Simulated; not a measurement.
# Single-point calculation, with input and output: Be$_{3}$B

- system: Be$_{3}$B (4 atoms in the cell)
- method: DFT PBE, scalar-relativistic, plane waves, PAW, no spin polarisation

The structure was made by swapping elements on the sites of another compound; it need not be a known phase. It belongs to a series of runs on one base structure; here: Cu3Au (L1_2) type (Pm-3m, No. 221). Figures and captions count atoms from 1; the log counts them from 0 in places.

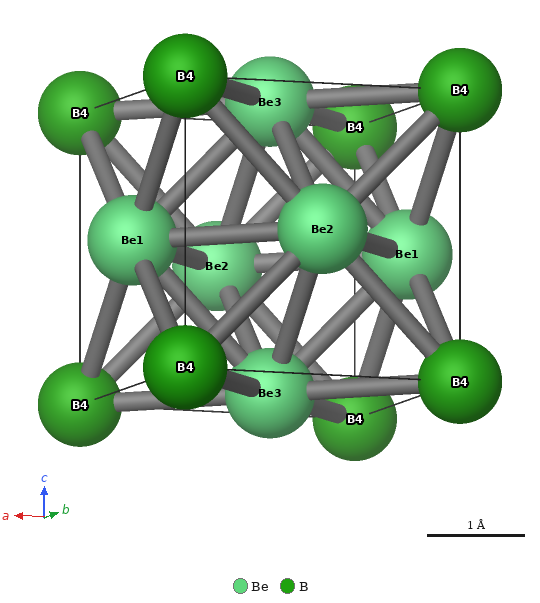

Figure 1. The structure (ball-and-stick view of the cell of the calculation, seen at an oblique angle; atoms are numbered from 1 in the order of the input). Near neighbours in the crystal (not all of them lie inside the picture): Be has 4 B at 2.16 Å and 8 Be at 2.16 Å; B has 12 Be at 2.16 Å.

Results in brief

- outcome: converged
- space group (tolerance 0.01 Å): Pm-3m (221)
- electrons treated: 9
- free energy: −433.2399 eV
- Fermi energy: 9.824 eV
- gap on the k-point mesh: none (metallic)
- pressure: 2.03 GPa
- largest force (length of the vector): under 0.001 eV/Å
- hardware: 1 thread of Arm Neoverse V2, 112 GiB of memory available, shared host
- wall time: 0.6 s
- peak memory: 0.25 GiB

Input file
```yaml
crystal:
  lattice:
    - [3.056737499, 0.0, 0.0]
    - [0.0, 3.056737499, 0.0]
    - [0.0, 0.0, 3.056737499]
  atoms:
    - { symbol: Be, position: [0.0, 0.5, 0.5] }
    - { symbol: Be, position: [0.5, 0.0, 0.5] }
    - { symbol: Be, position: [0.5, 0.5, 0.0] }
    - { symbol: B, position: [0.0, 0.0, 0.0] }
basis:
  ecutwfc: 420
kpoints:
  mp_grid: { grid: [6, 6, 6] }
hamiltonian:
  xc: pbe
scf:
  occupations: { method: gaussian, width: 0.1 }
  lower_state_search: "off"
output:
  forces: true
  stress: true
  eigenvalues: true
```

Launched with:
```bash
dft run input.yaml --threads 1 --pin off --max-ram 2560MiB --backend cpu --events-out ev --progress --plain --runs-dir out
```

Log
```
Engine: dft, aarch64-unknown-linux-gnu
Pseudopotentials: kind: paw
Pseudopotential: Be, paw, valence charge 2, recommended cutoff 420 eV (normal), Be.paw
Pseudopotential: B, paw, valence charge 3, recommended cutoff 420 eV (normal), B.paw
Functional definition: PBE
  parameter kappa = 0.804
  parameter beta = 0.06672455060314922
  exchange = pbe_x(kappa = kappa, mu = beta*pi^2/3)
  correlation = pbe_c(beta = beta)
Crystal: 4 atoms, lattice volume = 28.561 Å³
Basis set: ecut = 420 eV, 587 PW (Γ), exchange–correlation on 48×48×48 points (8 copies of the dense FFT grid, shifted against one another)
Bands: 9, of which v1, the nominal top of the filled ones, is band 5 counted from 1 (4 counted from 0)
Symmetry: 48 space group operations
Space group: Pm-3m (ITA 221), of the structure as read, at distance tolerance 3.1e-5 Å
k-points: 20 of 216
Non-local potential: Be, projectors of the file, l = 0: 2, l = 1: 2, l = 2: 1
Non-local potential: B, projectors of the file, l = 0: 2, l = 1: 2, l = 2: 1
PAW form: soft (Blöchl's): semilocal exchange-correlation on the pseudo side does not see the compensation charge
PAW one-centre angular grid: Be, 110 points (default); XC on 64 Gauss nodes
PAW one-centre angular grid: B, 110 points (default); XC on 64 Gauss nodes
Initial density: superposition of atomic densities (neutral atoms: chi_scale 0, normalization atom), corrected by the library's trained network
Initial wavefunctions: pseudopotential atomic-orbital guess
Functional: x = pbe(κ = 0.804, μ = 0.2195149727645171), c = pbe(β = 0.06672455060314922)
SCF iter   1: F=—  HF=-433.250368 eV  |F-HF|=—  |Δ(HF+E_count)|=         —  Δρ=8.36e-3  dr2=3.63e-2  ethr=1.77e-3  ⟨swp⟩=5.0  Hψ=1226  notcnv=0
preconditioner: auto → none  [insulator: Δε(μ)=0.237 eV  Ē_g=10.931 eV  σ=0.100 eV  W_gap=0.64  n_scr=6 (ndim 8)  ℏωp=20.8 eV  f_vac=0.000  D(μ)=1.52/eV (n_scr^D=18)  ε∞_Penn≈4.6]
SCF iter   2: F=—  HF=-433.241389 eV  |F-HF|=—  |Δ(HF+E_count)|=   8.98e-3  Δρ=3.00e-3  dr2=4.22e-3  ethr=4.03e-4  ⟨swp⟩=2.2  Hψ=397  notcnv=0  defer=7
SCF iter   3: F=—  HF=-433.240012 eV  |F-HF|=—  |Δ(HF+E_count)|=   1.38e-3  Δρ=6.66e-4  dr2=4.76e-5  ethr=4.69e-5  ⟨swp⟩=2.5  Hψ=245  notcnv=0  defer=7
SCF iter   4: F=—  HF=-433.239901 eV  |F-HF|=—  |Δ(HF+E_count)|=   1.12e-4  Δρ=9.15e-5  dr2=4.13e-6  ethr=5.29e-7  ⟨swp⟩=2.0  Hψ=244  notcnv=0  defer=7
iter 5 did not close the SCF: its close was put off for the readings that it lacked (scf_convergence_deferred on its scf_iter line)
SCF iter   5: F=-433.239900 eV  HF=-433.239900 eV  |F-HF|=2.27e-10  |Δ(HF+E_count)|=   1.19e-6  Δρ=2.99e-6  dr2=1.06e-9  ethr=4.59e-8  ⟨swp⟩=2.5  Hψ=240  notcnv=0  defer=7
SCF iter   6: F=-433.239900 eV  HF=-433.239900 eV  |F-HF|=1.93e-11  |Δ(HF+E_count)|=  5.84e-11  Δρ=4.15e-7  dr2=3.61e-11  ethr=1.18e-11  ⟨swp⟩=2.8  Hψ=626  notcnv=0
SCF 1 converged in 6 iterations: F = -433.239900 eV  dr2 = 3.61e-11
  greatest PAW one-centre occupation: 0.516 electrons in one spin orbital (limit 2), on the B atom at site 3 (counted from 0), in its partial waves of l = 0
```

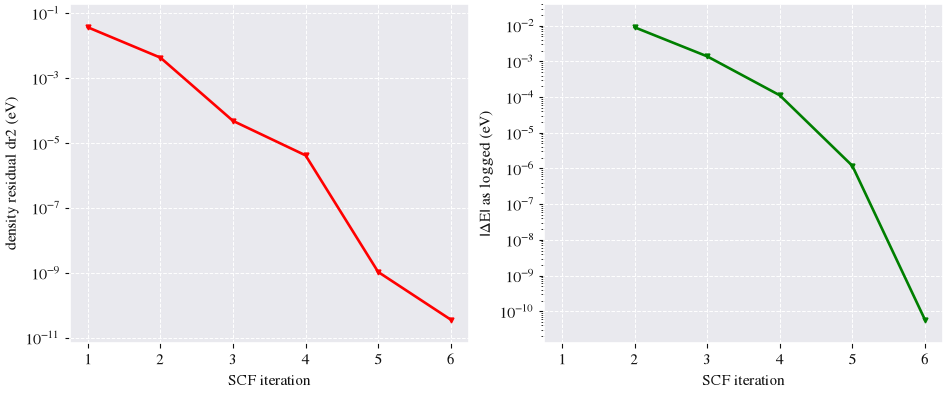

Figure 2. Convergence of the self-consistent field: density residual dr2 and size of the energy change against the SCF iteration. The residual falls at every step.

```
SCF converged after 6 iterations
Free energy (F): -433.239900 eV
Harris-Foulkes:  -433.239900 eV  (|F-HF|=1.93e-11)
Internal energy: -433.232142 eV  (E = F + TS)
E sigma→0 (E₀):  -433.236021 eV
Entropy (-TS):   -0.007758 eV (-1.939 meV/atom)
Fermi energy:    9.823714 eV
--- Per-component energies (eV) ---
  E_band       = 34.817718
  E_kinetic    = 112.818663
  E_local      = -3.182257  (includes V_loc(G=0)·N_el)
  E_nonlocal   = 24.854269
  E_hartree    = 4.379509
  E_xc         = -92.248623
  E_vxc        = -101.617802  (∫ρ·V_xc dr)
  E_paw        = -257.187563  (= ΣΔE_a)
  E_vpaw       = -6.814184  (= ΣTr[D̂ρ^β])
  E_aug_tail   = -0.000004  (compensation charges beyond the density's cutoff)
  E_ewald      = -222.666135
  E_smearing   = -0.007758  (= −TS)
  E_closure    = 0.000000  (closes the sum)
  Σ components = -433.239900   (vs F -433.239900, Δ=0.00e0)
--- Forces (eV/Å), atoms counted from 1 ---
  atom   1  Be     0.00000000    -0.00000000     0.00000000
  atom   2  Be    -0.00000000    -0.00000000     0.00000000
  atom   3  Be    -0.00000000     0.00000000     0.00000000
  atom   4  B      0.00000000     0.00000000    -0.00000000
  max |Σ_I F_I| component: 1.97e-31 eV/Å
--- Stress (GPa, compression-positive) ---
        2.028639      -0.000000       0.000000
        0.000000       2.028639       0.000000
       -0.000000       0.000000       2.028639
  P = ⅓ Tr σ = 2.0286 GPa (20.286 kbar)
--- Band table (eV; the first three rows and the last of 20) ---
  k-point 0: bands = ["-3.6841", "6.3479", "6.3479", "6.3479", "11.2755", "14.2723", "14.2723", "17.9058", "17.9058"]
  k-point 1: bands = ["-3.3606", "4.5191", "6.7672", "6.7672", "11.8565", "13.9965", "16.2307", "16.3587", "16.3587"]
  k-point 2: bands = ["-2.4083", "1.8067", "8.0000", "8.0000", "12.0592", "13.1587", "13.1587", "13.5224", "17.1303"]
  k-point 19: bands = ["3.5673", "3.5673", "3.5673", "4.0808", "5.2855", "10.2492", "10.2492", "10.2492", "23.8130"]
```

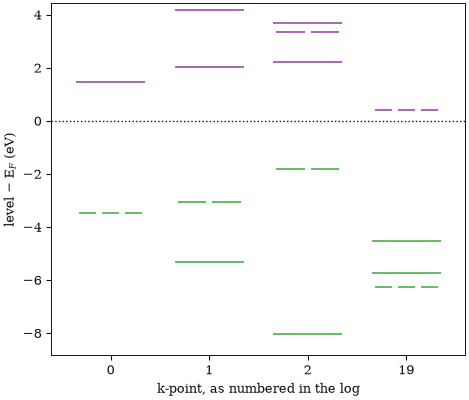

Figure 3. Kohn–Sham levels near the Fermi level (dotted) at the few k-points that the log prints; levels within 0.02 eV of each other stand side by side. The system is metallic on the full mesh.
